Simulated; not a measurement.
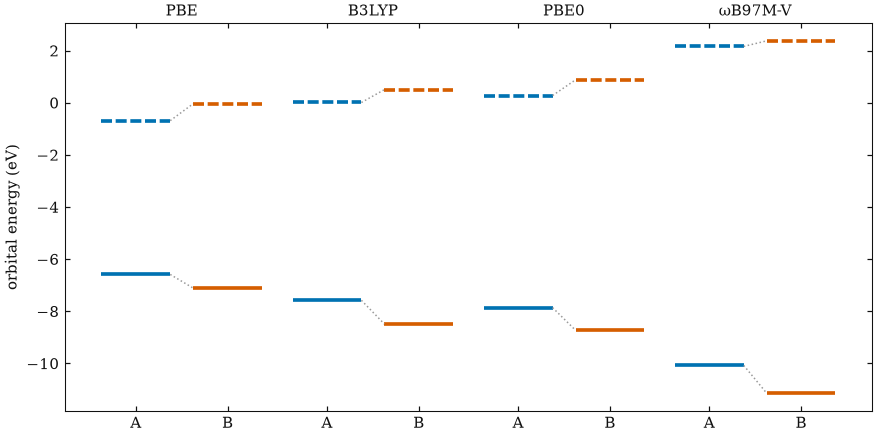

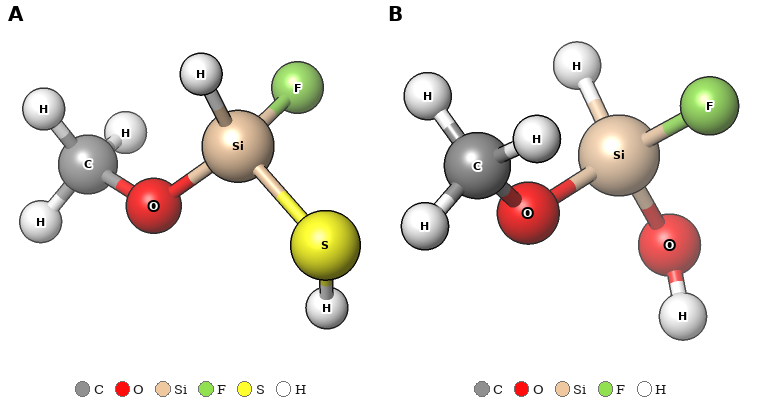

One change: A, CH₅FOSSi (SMILES CO[Si@H](F)S), becomes B, CH₅FO₂Si (SMILES CO[Si@H](O)F). SH on Si is replaced by OH. HOMO (solid) and LUMO (dashed) computed in def2-TZVPP at PBE0-D4/def2-TZVP geometries, both minima by their frequencies, gas phase. Empty levels above zero depend strongly on the basis.

What does the change do to HOMO and LUMO?

Answer. PBE: the HOMO falls by 0.52 eV, the LUMO rises by 0.65 eV, and the separation goes from 5.90 to 7.07 eV. B3LYP: the HOMO falls by 0.91 eV, the LUMO rises by 0.49 eV, and the separation goes from 7.59 to 8.99 eV. PBE0: the HOMO falls by 0.87 eV, the LUMO rises by 0.60 eV, and the separation goes from 8.14 to 9.60 eV. ωB97M-V: the HOMO falls by 1.07 eV, the LUMO rises by 0.21 eV, and the separation goes from 12.24 to 13.52 eV.

Do the functionals agree on the effect?

Answer. They agree on the direction for both levels; the HOMO shift lies between −1.07 and −0.52 eV and the LUMO shift between 0.21 and 0.65 eV, while the separations themselves differ by up to 6.4 eV between functionals.

Known limits of this run: one conformer of each flexible molecule.
